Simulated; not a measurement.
**CHAgOS: density, localisation and related maps**

Input file:

```
crystal:
  periodic: [false, false, false]
  atoms:
    - {symbol: C, position_ang: [1.621201, 0.642168, -1.404722]}
    - {symbol: Ag, position_ang: [0.002452, 0.143083, -0.294639]}
    - {symbol: O, position_ang: [2.523612, 0.929317, -2.016513]}
    - {symbol: S, position_ang: [-1.849426, -0.482115, 0.932878]}
    - {symbol: H, position_ang: [-1.804628, 0.601428, 1.741235]}
basis:
  gaussian:
    orbitals: def2-TZVPD
hamiltonian:
  xc: pbe0
output:
  forces: true
  orbitals: {seedname: orbitals}
```

Launched as:

```sh
dft run input.yaml --threads 1 --pin off --max-ram 2610MiB --events-out events.jsonl --progress --plain --runs-dir runs
```

Geometry: PBE0-D3(BJ)/def2-SVP; core potentials replace the inner electrons of Ag.

Theory: isolated molecule in a Gaussian basis; Kohn-Sham density functional theory, functional PBE0.

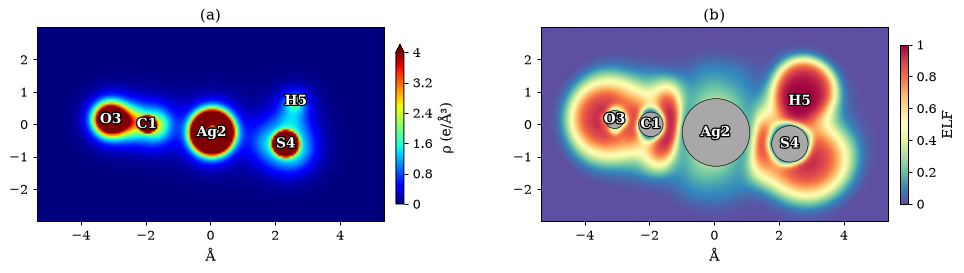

Figure 1. (a) electron density; (b) ELF on the molecular plane. Grey discs cover the atomic cores in the ELF map.

### Read the bonding off the picture.

The section cuts through C, Ag, O, S and H sites.
C–O (1.13 Å): ρ is about 4.2 e/Å³ halfway; the ELF peaks at about 0.85 between the atoms (a short, multiple covalent bond).
C–Ag (2.03 Å): ρ is about 0.79 e/Å³ halfway; the ELF peaks at about 0.95 in the valence shell of C, 0.6 Å from its nucleus, and is about 0.15 at the midpoint.
Ag–S (2.31 Å): ρ at the midpoint is about 0.64 e/Å³; the ELF peaks at about 0.85 in the valence shell of S, 0.9 Å from its nucleus, and is about 0.40 at the midpoint.
S–H (1.35 Å): ρ at the midpoint is about 1.4 e/Å³; the ELF climbs to about 1 towards the hydrogen, as it does in any bond to H.
The ELF also peaks beside O3, away from the bonds: lone-pair regions.

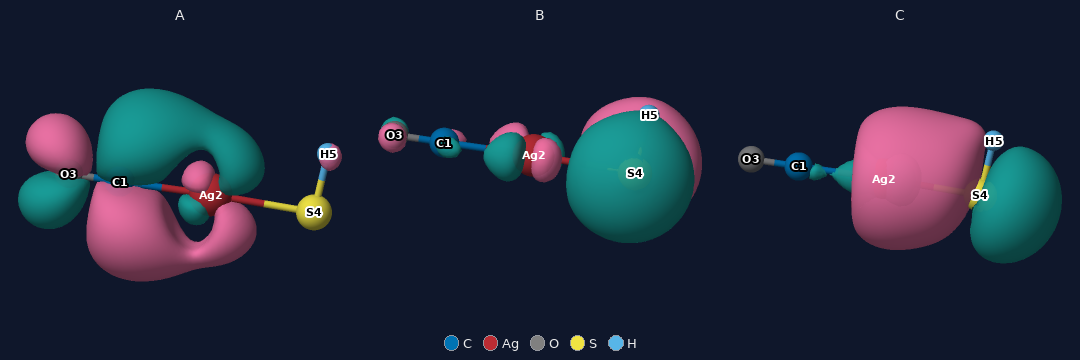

Figure 2. Three frontier orbitals at ±0.08 Å⁻³ᐟ² (teal and pink are the two phases), in no order.

### Order the three orbitals by energy and name them.

C is the HOMO−1 (−7.32 eV). Its weight (Hirshfeld) is mainly on S4 (about 60 %) and Ag2 (about 35 %); it is symmetric in the molecular plane (an in-plane orbital: σ, lone-pair or in-plane π type). B is the HOMO (−6.32 eV). By Hirshfeld shares it lies mainly on S4 (about 85 %) and Ag2 (about 10 %); it changes sign across the molecular plane (π type). A is the LUMO (−2.54 eV). By Hirshfeld shares it lies mainly on C1 (about 50 %), O3 (about 25 %) and Ag2 (about 25 %); it is symmetric in the molecular plane (an in-plane orbital: σ, lone-pair or in-plane π type).

### What is the HOMO–LUMO gap?

3.78 eV between the orbital energies.

Run time: the run behind this (5 atoms in its input) took 8.7 s of wall time on one thread of Arm Neoverse V1. The host was shared, and the program was a development build.
